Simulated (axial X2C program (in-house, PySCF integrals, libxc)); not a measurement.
## Relativistic diatomic calculation for BiP

- system: BiP, single determinant with Ω = 1 (not the lowest found).
- method: PBE0, two-component X2C with atomic mean-field Coulomb and Gaunt terms, Bi dyall-cv3z, P dyall-v3z (cores contracted) (axial X2C program (in-house, PySCF integrals, libxc))

Input:
```
{"zs": [83, 15], "q": 0, "bas": ["dyall-cv3z", "dyall-v3z"], "levels": ["PBE0", "HF", "PBE50"], "cc": true, "r0": 2.43, "thr": -1.0, "nmax": 90, "npts": 10, "nst": 2, "ntry": 6}
```

The line is the task of a batch: nuclear charges, charge, bases, the levels to run, a first guess of the distance and further settings. This report covers PBE0 with spin-orbit coupling. The log is that of the reference distance 2.285 Å, started from orbitals converged before.

Hardware: 1 thread of Arm Neoverse V1, 24 GiB of memory available, shared host.

The run was one of a batch that the task file lists, launched with:
```bash
python <driver script> task.json out
```

Output:
```
two-component X2C + atomic mean field  PBE0
basis functions 201  fitting functions 1150  grid points 5081
iter        total energy     max residual
   1     -21884.929852990     8.01e-05
   2     -21884.929852992     2.53e-05
   3     -21884.929852993     7.55e-06
converged
one-electron -30472.24745526  Coulomb 8746.97264486  exact exchange -105.06862942  xc functional -321.77553527  nuclear repulsion 288.32631405  atomic mean-field constant -21.13719195
```

The points of the curve:

```tsv
R (Å)	E (hartree)	dipole (D; origin at the first atom, positive when the second is positive)	highest filled (eV)	lowest empty (eV)
1.988	−21884.833317	−1.19	−4.57	−5.05
2.079	−21884.878284	−1.36	−4.74	−4.81
2.148	−21884.901724	−1.49	−4.87	−4.64
2.216	−21884.918439	−1.59	−4.98	−4.49
2.285	−21884.929853	−1.69	−5.09	−4.35
2.365	−21884.938101	−1.78	−5.20	−4.20
2.445	−21884.942286	−1.85	−5.30	−4.06
2.548	−21884.943543	−1.94	−5.41	−3.90
2.673	−21884.941063	−2.05	−5.50	−3.74
```

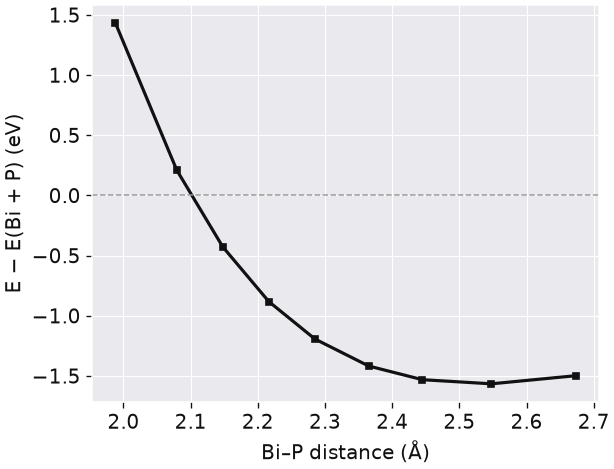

Energy at 9 bond lengths, for one set of occupations held fixed; the line joins the points. A polynomial of degree 4 through 6 points gives rₑ = 2.531 Å, ωₑ = 290.5 cm⁻¹, ωₑxₑ = 1.5 cm⁻¹ and Bₑ = 0.09757 cm⁻¹. The minimum lies 1.57 eV below Bi + P, each computed as one determinant at the same level.

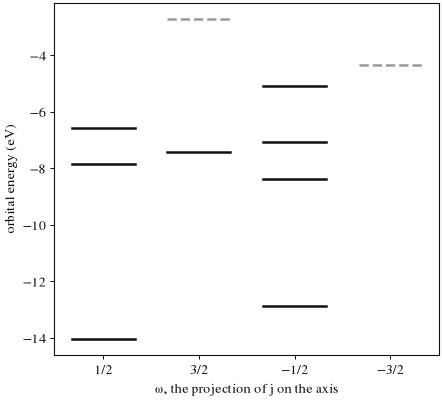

Orbital energies near the frontier at 2.29 Å, filled (solid) and empty (dashed). The highest filled spinor (−1/2; 52 % Bi p, 38 % P p) lies at −5.09 eV, the lowest empty one (−3/2; 49 % P p, 47 % Bi p) at −4.35 eV.

Results in brief:

- outcome: converged
- bond length rₑ: 2.531 Å
- ωₑ: 290.5 cm⁻¹
- energy at the minimum: −21884.94358 hartree
- depth below the fragments: 1.57 eV
- wall time: 19 s
- peak memory: 0.69 GiB

Notes:

Caveats: 9 of the 10 points asked for were kept; at some distances an empty level lies below a filled one, since the occupations are held fixed.
